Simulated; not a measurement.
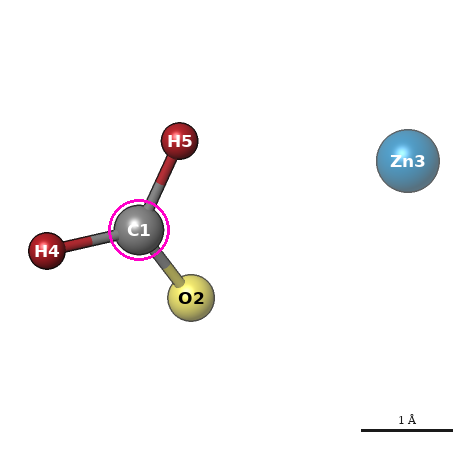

Orthographic view. Depth is shown by fading: the farther an atom, the more it takes the colour of the background. Computed geometry: PBE-D4/def2-SVP optimisation. No frequency run is at hand to confirm it as a minimum.

Name the neighbours of the circled atom.

Answer. The circled atom is C1; it is bonded to O2, H4, H5.

Of C1 and O2, which is nearer the viewer?

Answer. C1; the bond to O2 points away from the viewer, so it looks shorter than its 1.21 Å.

Which atom is farthest from the viewer?

Answer. Zn3, 1.0 Å behind the mean position.

Which two atoms are farthest apart in space?

Answer. Zn3 and H4, 4.44 Å.

Timing: the run behind this (5 atoms in its input) took 11 s on 2 threads of Arm Neoverse V2. The host was shared with other jobs. The program was a development build.
